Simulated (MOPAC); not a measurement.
# PM7 run of CaI (SMILES [Ca][I])

Aim: the adiabatic ionisation energy of CaI at PM7, from 2 runs. 

Program for the calculation: MOPAC 23.2.5.

10 further runs of the same task are left out: 10 set aside as unsound or not needed.

## (1) The molecule

CaI has 2 atoms, charge 0, and is taken as a doublet. As SMILES, `[Ca][I]`. All atoms were displaced at random from a relaxed shape. The run starts from this shape.

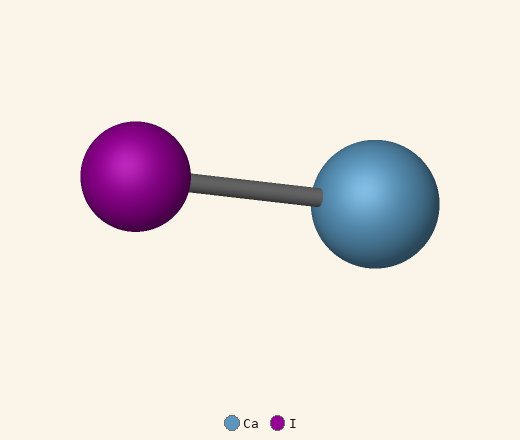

The structure, seen from a chosen angle (calcium blue, iodine purple).

## (2) A geometry optimisation at PM7

calc.mop

```
PM7 GNORM=0.02 CYCLES=300 DISP PRECISE BONDS UHF EF THREADS=1 AUX(PRECISION=6)
CaI optimise
[Ca][I]
Ca    -0.011507    -0.016975     0.041811
I      0.015498     0.014717     2.885054
```

Started as:

```bash
$ mopac calc.mop
```

calc.out:

```text
MOPAC v23.2.5
PM7 CALCULATION RESULTS

 *  PM7        - The PM7 Hamiltonian to be used
 *  UHF        - UNRESTRICTED HARTREE-FOCK CALCULATION
 *  PRECISE    - TIGHTER CRITERIA TO BE USED
 *  EF         - USE EF ROUTINE FOR MINIMUM SEARCH
 *  THREADS=1  - MULTI-THREADING NOT USED
 *  CYCLES=    - DO A MAXIMUM OF 300 STEPS
 *  GNORM      - EXIT WHEN GRADIENT NORM DROPS BELOW 0.020
 *  AUX        - OUTPUT AUXILIARY INFORMATION
 *  DISP       - PRINT DISPERSION AND HYDROGEN BOND ENERGIES
 *  BONDS      - FINAL BOND-ORDER MATRIX TO BE PRINTED
PM7 GNORM=0.02 CYCLES=300 DISP PRECISE BONDS UHF EF THREADS=1 AUX(PRECISION=6)
 CaI optimise
 [Ca][I]
   ATOM   CHEMICAL          X               Y               Z
  NUMBER   SYMBOL      (ANGSTROMS)     (ANGSTROMS)     (ANGSTROMS)

     1      Ca         -0.01150700  *  -0.01697500  *   0.04181100  *
     2       I          0.01549800  *   0.01471700  *   2.88505400  *

          CARTESIAN COORDINATES

    NO.       ATOM           X           Y           Z

     1        Ca         -0.0115     -0.0170      0.0418
     2         I          0.0155      0.0147      2.8851

           Empirical Formula: Ca I  =     2 atoms

      MOLECULAR POINT GROUP   :   C*v

          UHF CALCULATION, NO. OF ALPHA ELECTRONS =    5
                           NO. OF BETA  ELECTRONS =    4

          Geometry optimization using EF

          DIAGONAL MATRIX USED AS START HESSIAN

 CYCLE:     1 TIME:   0.000 TIME LEFT:  2.00D  GRAD.:    21.363 HEAT: -3.760534
 CYCLE:     2 TIME:   0.008 TIME LEFT:  2.00D  GRAD.:     9.366 HEAT: -4.605867
 CYCLE:     3 TIME:   0.000 TIME LEFT:  2.00D  GRAD.:     2.524 HEAT: -4.710820
 CYCLE:     4 TIME:   0.000 TIME LEFT:  2.00D  GRAD.:     0.196 HEAT: -4.720239
 CYCLE:     5 TIME:   0.000 TIME LEFT:  2.00D  GRAD.:     0.003 HEAT: -4.720295

     GRADIENT =  0.00285 IS LESS THAN CUTOFF =  0.02000

 -------------------------------------------------------------------------------
 PM7 GNORM=0.02 CYCLES=300 DISP PRECISE BONDS UHF EF THREADS=1 AUX(PRECISION=6)
 CaI optimise
 [Ca][I]

     GEOMETRY OPTIMISED USING EIGENVECTOR FOLLOWING (EF).
     SCF FIELD WAS ACHIEVED

                              PM7 CALCULATION

          FINAL HEAT OF FORMATION =         -4.72029 KCAL/MOL =     -19.74971 KJ/MOL

          TOTAL ENERGY            =      -5652.03037 KCAL/MOL = ELECTRONIC ENERGY + CORE-CORE REPULSION
          ENERGY OF ATOMS         =       5647.31007 KCAL/MOL
                              SUM =         -4.72029 KCAL/MOL
          DISPERSION ENERGY       =          0.00000 KCAL/MOL
                              SUM =         -4.72029 KCAL/MOL = FINAL HEAT OF FORMATION

          TOTAL ENERGY            =       -245.09523 EV
          ELECTRONIC ENERGY       =       -309.22190 EV
          CORE-CORE REPULSION     =         64.12667 EV
          COSMO AREA              =        114.67 SQUARE ANGSTROMS
          COSMO VOLUME            =        106.63 CUBIC ANGSTROMS

          GRADIENT NORM           =          0.00285          =       0.00202 PER ATOM
          IONIZATION POTENTIAL    =          6.534138 EV
          ALPHA SOMO LUMO (EV)    =         -6.534 -0.513
          BETA  SOMO LUMO (EV)    =         -9.036  0.014
          NO. OF ALPHA ELECTRONS  =          5
          NO. OF BETA  ELECTRONS  =          4
          MOLECULAR WEIGHT        =        166.9845         POINT GROUP:  C*v

          MOLECULAR DIMENSIONS (Angstroms)

            Atom       Atom       Distance
            I     2   Ca     1     2.72795
            I     2   Ca     1     0.00000
           Ca     1    I     2     0.00000

          SCF CALCULATIONS        =          6

          WALL-CLOCK TIME         =      0.023 SECONDS
          COMPUTATION TIME        =      0.020 SECONDS

   ATOM   CHEMICAL          X               Y               Z
  NUMBER   SYMBOL      (ANGSTROMS)     (ANGSTROMS)     (ANGSTROMS)

     1      Ca         -0.01139859  *  -0.01671973  *   0.09961165  *
     2       I          0.01538959  *   0.01446173  *   2.82725335  *

                             CARTESIAN COORDINATES

   1   Ca       -0.011398593    -0.016719733     0.099611646
   2    I        0.015389593     0.014461733     2.827253354

           Empirical Formula: Ca I  =     2 atoms

      MOLECULAR POINT GROUP   :   C*v

          ALPHA EIGENVALUES
 -21.99533 -10.74233  -9.05722  -9.05722  -6.53414  -0.51348  -0.51348   0.69404
 127.79503 127.87581 127.87581 128.40347 128.40347

           BETA EIGENVALUES
 -21.71861 -10.32099  -9.03599  -9.03599   0.01437   0.01437   0.27241   0.83705
 128.07448 128.09294 128.09294 128.44786 128.44786

              NET ATOMIC CHARGES AND DIPOLE CONTRIBUTIONS

  ATOM NO.   TYPE          CHARGE      No. of ELECS.   s-Pop       p-Pop       d-Pop
    1         Ca           0.525508        1.4745     0.91830     0.55619
    2          I          -0.525508        7.5255     1.92476     5.59943     0.00131
 DIPOLE           X         Y         Z       TOTAL
 POINT-CHG.    -0.068    -0.079    -6.885     6.886
 HYBRID         0.013     0.015     1.311     1.311
 SUM           -0.055    -0.064    -5.574     5.575

          ATOMIC ORBITAL ELECTRON POPULATIONS

     Atom    s        px        py        pz      x^2-y^2     xz        z^2       yz        xy
    1 Ca   0.91830   0.00260   0.00262   0.55096
    2  I   1.92476   1.99728   1.99727   1.60489   0.00000   0.00013   0.00105   0.00013   0.00000

                    (SZ)    =    0.500000
                    (S**2)  =    0.750223

          ATOMIC ORBITAL SPIN POPULATIONS

    Atom   Total    s     px     py     pz   x^2-y^2  xz     z^2    yz     xy
         Atomic
    1 Ca  0.9343  0.450  0.000  0.000  0.484
    2  I  0.0657  0.008 -0.000 -0.000  0.058  0.000  0.000  0.000  0.000  0.000

          BONDING CONTRIBUTION OF EACH ALPHA M.O.

  0.1960  0.3261  0.0053  0.0053  0.1231 -0.0053 -0.0053 -0.6441 -0.0012 -0.0000
 -0.0000  0.0000  0.0000

          BONDING CONTRIBUTION OF EACH BETA  M.O.

  0.2379  0.5463  0.0049  0.0049 -0.0049 -0.0049 -0.1195 -0.6639 -0.0009 -0.0000
 -0.0000  0.0000  0.0000

            (VALENCIES)   BOND ORDERS

     1 Ca     (1.620)     2  I 0.714

     2  I     (0.729)     1 Ca 0.714

 *                    *
 * JOB ENDED NORMALLY *
 *                    *

 TOTAL JOB TIME:             0.02 SECONDS

 == MOPAC DONE ==
```

Wall time 0.04 s (1 thread of Arm Neoverse N1, shared host).

Steps, from the record of the run:

| step | energy from the first frame kept (eV) | largest force (eV/Å) |
| --- | --- | --- |
| 0 | 0.0000 | 0.6551 |
| 1 | -0.0367 | 0.2872 |
| 2 | -0.0412 | 0.0774 |
| 3 | -0.0416 | 0.0060 |
| 4 | -0.0416 | 0.0001 |

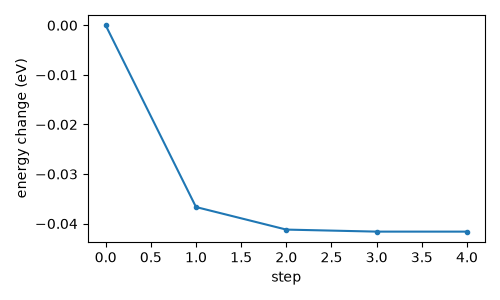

Energy along the run.

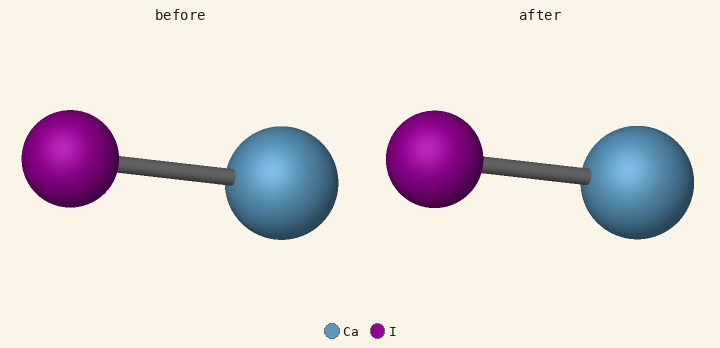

Before and after, at one scale.

After the run. Bond lengths: Ca1–I2 2.728 Å.

## (3) The singlet cation: a geometry optimisation at PM7

run.mop

```
PM7 DISP CYCLES=300 GNORM=0.05 CHARGE=1 THREADS=1 AUX(PRECISION=6)
PM7 optimise

Ca -0.011399 1 -0.016720 1 0.099612 1
I 0.015390 1 0.014462 1 2.827253 1
```

Started as:

```bash
$ mopac run.mop
```

run.out:

```text
MOPAC v23.2.5
PM7 CALCULATION RESULTS

 *  PM7        - The PM7 Hamiltonian to be used
 *
 *
 *
 *                 CHARGE ON SYSTEM = +1
 *
 *
 *
 *  THREADS=1  - MULTI-THREADING NOT USED
 *  CYCLES=    - DO A MAXIMUM OF 300 STEPS
 *  GNORM      - EXIT WHEN GRADIENT NORM DROPS BELOW 0.050
 *  AUX        - OUTPUT AUXILIARY INFORMATION
 *  DISP       - PRINT DISPERSION AND HYDROGEN BOND ENERGIES
PM7 DISP CYCLES=300 GNORM=0.05 CHARGE=1 THREADS=1 AUX(PRECISION=6)
 PM7 optimise

   ATOM   CHEMICAL          X               Y               Z
  NUMBER   SYMBOL      (ANGSTROMS)     (ANGSTROMS)     (ANGSTROMS)

     1      Ca         -0.01139900  *  -0.01672000  *   0.09961200  *
     2       I          0.01539000  *   0.01446200  *   2.82725300  *

          CARTESIAN COORDINATES

    NO.       ATOM           X           Y           Z

     1        Ca         -0.0114     -0.0167      0.0996
     2         I          0.0154      0.0145      2.8273

           Empirical Formula: Ca I  =     2 atoms

      MOLECULAR POINT GROUP   :   C*v

      RHF CALCULATION, NO. OF DOUBLY OCCUPIED LEVELS = 4

          Geometry optimization using EF

          DIAGONAL MATRIX USED AS START HESSIAN

 CYCLE:     1 TIME:   0.000 TIME LEFT:  2.00D  GRAD.:    11.420 HEAT:  140.9178
 CYCLE:     2 TIME:   0.000 TIME LEFT:  2.00D  GRAD.:     2.824 HEAT:  140.7920
 CYCLE:     3 TIME:   0.000 TIME LEFT:  2.00D  GRAD.:     0.115 HEAT:  140.7844
 CYCLE:     4 TIME:   0.008 TIME LEFT:  2.00D  GRAD.:     0.001 HEAT:  140.7843

     GRADIENT =  0.00081 IS LESS THAN CUTOFF =  0.05000

 -------------------------------------------------------------------------------
 PM7 DISP CYCLES=300 GNORM=0.05 CHARGE=1 THREADS=1 AUX(PRECISION=6)
 PM7 optimise

     GEOMETRY OPTIMISED USING EIGENVECTOR FOLLOWING (EF).
     SCF FIELD WAS ACHIEVED

                              PM7 CALCULATION

          FINAL HEAT OF FORMATION =        140.78435 KCAL/MOL =     589.04172 KJ/MOL

          TOTAL ENERGY            =      -5506.52572 KCAL/MOL = ELECTRONIC ENERGY + CORE-CORE REPULSION
          ENERGY OF ATOMS         =       5647.31007 KCAL/MOL
                              SUM =        140.78435 KCAL/MOL
          DISPERSION ENERGY       =          0.00000 KCAL/MOL
                              SUM =        140.78435 KCAL/MOL = FINAL HEAT OF FORMATION

          TOTAL ENERGY            =       -238.78556 EV
          ELECTRONIC ENERGY       =       -303.66124 EV
          CORE-CORE REPULSION     =         64.87568 EV
          COSMO AREA              =        114.54 SQUARE ANGSTROMS
          COSMO VOLUME            =        106.39 CUBIC ANGSTROMS

          GRADIENT NORM           =          0.00081          =       0.00057 PER ATOM
          IONIZATION POTENTIAL    =         13.227898 EV
          HOMO LUMO ENERGIES (EV) =        -13.228 -6.017
          NO. OF FILLED LEVELS    =          4
          MOLECULAR WEIGHT        =        166.9845         POINT GROUP:  C*v

          MOLECULAR DIMENSIONS (Angstroms)

            Atom       Atom       Distance
            I     2   Ca     1     2.69527
            I     2   Ca     1     0.00000
           Ca     1    I     2     0.00000

          SCF CALCULATIONS        =          6

          WALL-CLOCK TIME         =      0.016 SECONDS
          COMPUTATION TIME        =      0.015 SECONDS

   ATOM   CHEMICAL          X               Y               Z
  NUMBER   SYMBOL      (ANGSTROMS)     (ANGSTROMS)     (ANGSTROMS)

     1      Ca         -0.01134822  *  -0.01661883  *   0.11595240  *
     2       I          0.01533922  *   0.01436083  *   2.81091260  *

                             CARTESIAN COORDINATES

   1   Ca       -0.011348222    -0.016618827     0.115952403
   2    I        0.015339222     0.014360827     2.810912597

           Empirical Formula: Ca I  =     2 atoms

      MOLECULAR POINT GROUP   :   C*v

                  EIGENVALUES
 -26.73003 -14.82517 -13.22790 -13.22790  -6.01684  -5.28291  -5.28291  -4.28206
 120.03082 120.16073 120.16073 120.85224 120.85224

              NET ATOMIC CHARGES AND DIPOLE CONTRIBUTIONS

  ATOM NO.   TYPE          CHARGE      No. of ELECS.   s-Pop       p-Pop       d-Pop
    1         Ca           1.214229        0.7858     0.74300     0.04277
    2          I          -0.214229        7.2142     1.92809     5.28396     0.00218
 DIPOLE           X         Y         Z       TOTAL
 POINT-CHG.    -0.125    -0.145   -12.611    12.612
 HYBRID        -0.014    -0.017    -1.443     1.443
 SUM           -0.139    -0.162   -14.053    14.055

          ATOMIC ORBITAL ELECTRON POPULATIONS

     Atom    s        px        py        pz      x^2-y^2     xz        z^2       yz        xy
    1 Ca   0.74300   0.00480   0.00480   0.03317
    2  I   1.92809   1.99485   1.99483   1.29427   0.00000   0.00028   0.00162   0.00028   0.00000

 *                    *
 * JOB ENDED NORMALLY *
 *                    *

 TOTAL JOB TIME:             0.02 SECONDS

 == MOPAC DONE ==
```

Run time: 0.04 s. Hardware: 1 thread of Arm Neoverse N1, shared host.

The path in brief:

| step | energy from the first frame kept (eV) | largest force (eV/Å) |
| --- | --- | --- |
| 0 | 0.0000 | 0.3502 |
| 1 | -0.0055 | 0.0866 |
| 2 | -0.0058 | 0.0035 |
| 3 | -0.0058 | 0.0000 |

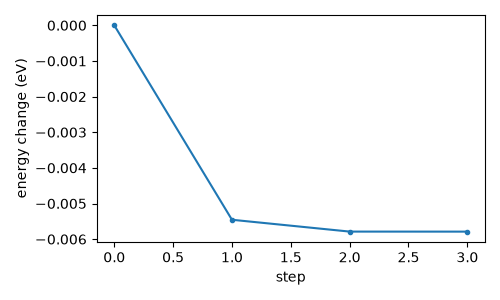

Energy along the run.

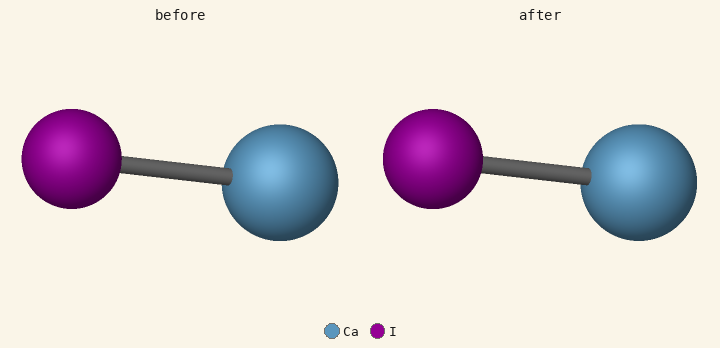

Before and after, at one scale.

After the run. Bond lengths: Ca1–I2 2.695 Å.

## (4) Outcome

Level: PM7.

```
                                                               quantity           value
                                    run 1, PM7: total energy at the end     -9.00708 Eh
                                              run 1, PM7: dipole moment          5.57 D
                                 run 1, PM7: HOMO energy (over α and β)        -6.53 eV
                                 run 1, PM7: LUMO energy (over α and β)        -0.51 eV
                                                run 1, PM7: bond length         2.728 Å
                                          run 1, PM7: heat of formation   -4.7 kcal/mol
                                                       run 1, PM7: ⟨S²⟩           0.750
                                singlet cation: total energy at the end     -8.77521 Eh
                                            singlet cation: HOMO energy       -13.23 eV
                                            singlet cation: LUMO energy        -6.02 eV
                                          singlet cation: HOMO–LUMO gap         7.21 eV
                                            singlet cation: bond length         2.695 Å
                                      singlet cation: heat of formation  140.8 kcal/mol
adiabatic ionisation energy (to the singlet cation, no zero-point term)        6.310 eV
```

What this shows: The adiabatic ionisation energy (to the singlet cation, no zero-point term) is 6.31 eV (146 kcal/mol). The optimisation (run 1, PM7) took 4 steps and changed the energy by -0.042 eV. The optimisation (singlet cation) took 3 steps and changed the energy by -0.006 eV.
